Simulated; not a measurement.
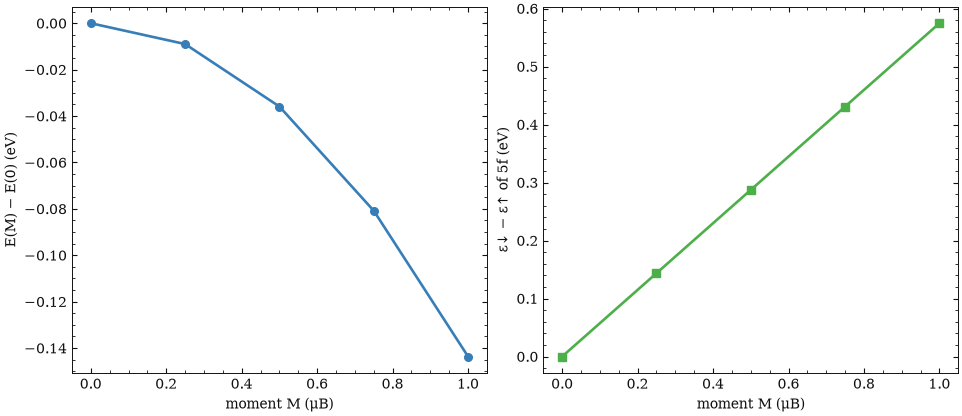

For Md in [Rn] 5f13 7s2, the spin moment of the 5f shell is fixed at a series of values. All numbers are computed, not measured: scalar-relativistic Kohn-Sham, PBE, spin-polarised, spherical densities, point nucleus (the in-house radial solver). The plot shows the energy and the exchange splitting.

Question: Describe both curves.

Answer: The energy falls with the moment, to −0.144 eV at M = 1 μB, the largest moment run; with one electron or hole in the shell the exact energy would hardly depend on M, so most of the fall is the functional's fractional-spin error. A fit E = −I M²/4 gives an exchange integral I of about 0.57 eV, and the exchange splitting grows nearly in proportion to M, to 0.575 eV (0.57 eV per μB).

Time and hardware: 5 timed runs behind this took 0.64 to 0.67 s of wall time each (median 0.66 s), on one thread (processor not recorded).
